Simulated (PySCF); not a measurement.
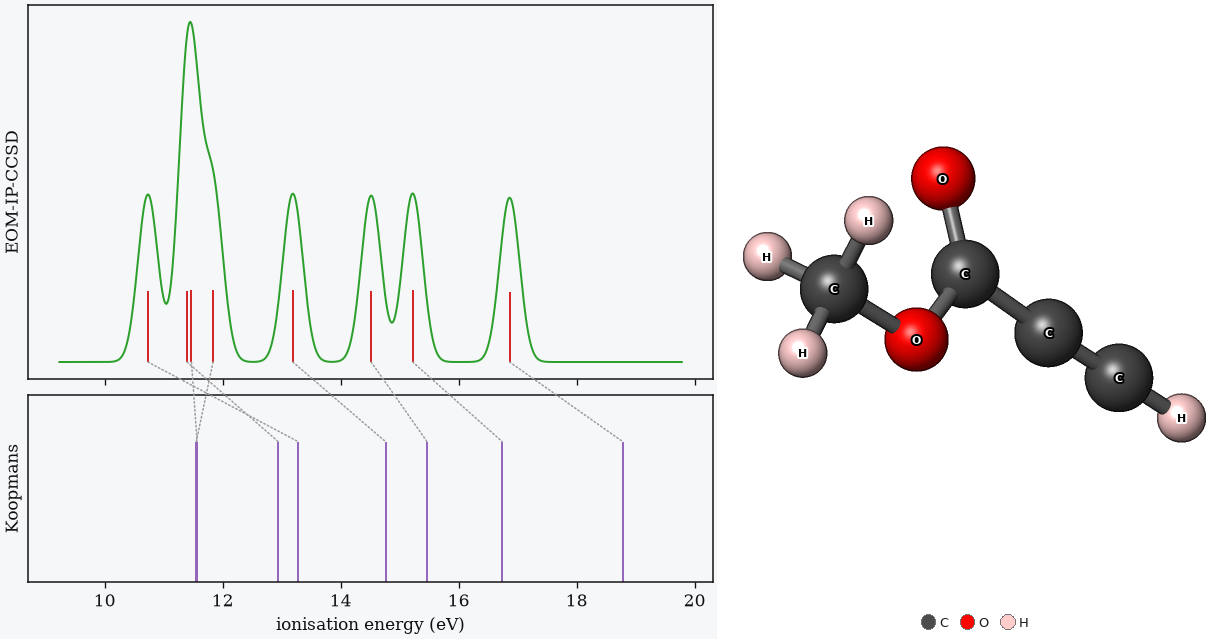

Valence photoelectron lines of C₄H₄O₂, SMILES C#CC(=O)OC: vertical EOM-IP-CCSD/aug-cc-pVDZ (frozen core, PySCF, at a PBE0-D3(BJ)/def2-SVP geometry (no frequency check); 8 lines, one for each of the 8 highest orbitals, so a line of a deeper orbital can be missing among them) above, Hartree-Fock orbital energies with the sign turned below, non-relativistic; dotted lines join each line to its leading orbital. Stick heights are one-hole weights (summed over degenerate lines), not cross-sections; Gaussian width 0.40 eV.

### What is the first vertical ionisation energy, and how far is Koopmans' value off?

10.73 eV from the HOMO−3; Koopmans gives 13.28 eV, 2.55 eV too high.

### Do correlation and relaxation change the order of the lines?

Yes: in order of rising energy the holes are HOMO−3, HOMO−2, HOMO−1, HOMO, HOMO−4, HOMO−5, HOMO−6, HOMO−7. Some lines lie within 0.1 eV of each other, so their order isn't settled.

Note: small basis, so the lines can lie some tenths of an eV too low; one conformer of a flexible molecule.

Run time: the PySCF run behind this (10 atoms in its input) took 6 min of wall time on one thread (processor not recorded).
